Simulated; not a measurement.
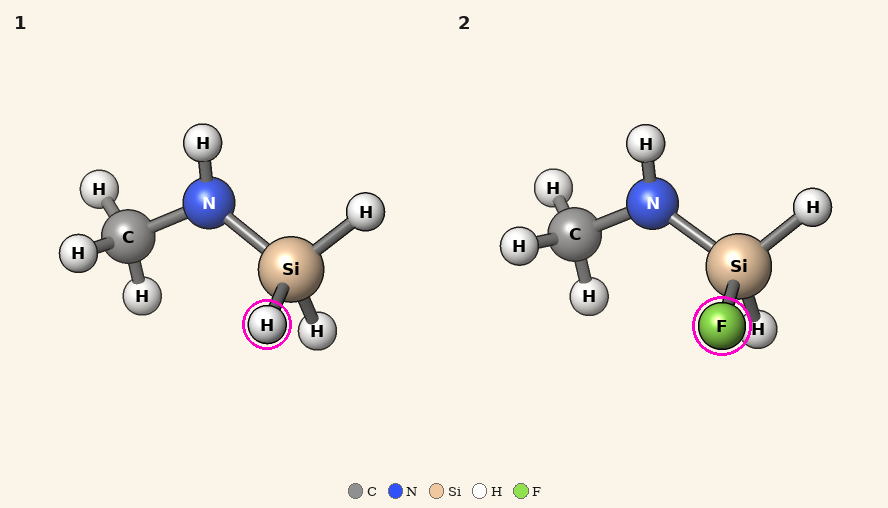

2 molecules with one skeleton, seen from the same side and at one scale; the atom that differs is circled. Charge 0, singlet. Computed geometries: PBE0-D4/def2-TZVP optimisations, one conformation each. Properties computed with an electronic-structure code.

One atom differs, called X below: H in panel 1, F in panel 2. Their formulas are CH7NSi (`CN[SiH3]`), CH6FNSi (`CN[SiH2]F`).

Question: In which is the dipole moment larger (B3LYP-D4/def2-TZVPP)?

Answer: In panel 2 (X = F).

Question: In which is the HOMO–LUMO gap larger (PBE0-D4/def2-TZVPP)?

Answer: In panel 2 (X = F).

Give the values. With PBE0-D4/def2-TZVP: length of X–Si (Å), mean angle X–Si–H (°). With PBE0-D4/def2-TZVPP: HOMO energy (Kohn–Sham orbital) (eV), HOMO–LUMO gap (eV). With B3LYP-D4/def2-TZVPP: dipole moment (D).

```
                            quantity  1 (H)  2 (F)   2 − 1
                  length of X–Si (Å)  1.496  1.606  +0.110
               mean angle X–Si–H (°)  107.3  105.6    −1.7
HOMO energy (Kohn–Sham orbital) (eV)  −6.79  −7.36   −0.57
                  HOMO–LUMO gap (eV)   7.27   8.07   +0.80
                   dipole moment (D)   1.26   2.13   +0.87
```

Wall-clock times with 10 atoms in the input: PBE0-D4/def2-TZVPP single point (2 runs), 3.2 to 5.5 s each; B3LYP-D4/def2-TZVPP single point (2 runs), 7 to 8 s each; PBE0-D4/def2-TZVP relaxation (2 runs), 33 to 42 s each. They ran on 2 threads of AMD EPYC 7R13 (where recorded). Each time covers all that its run computed. Some hosts were shared with other jobs. The program was a development build.
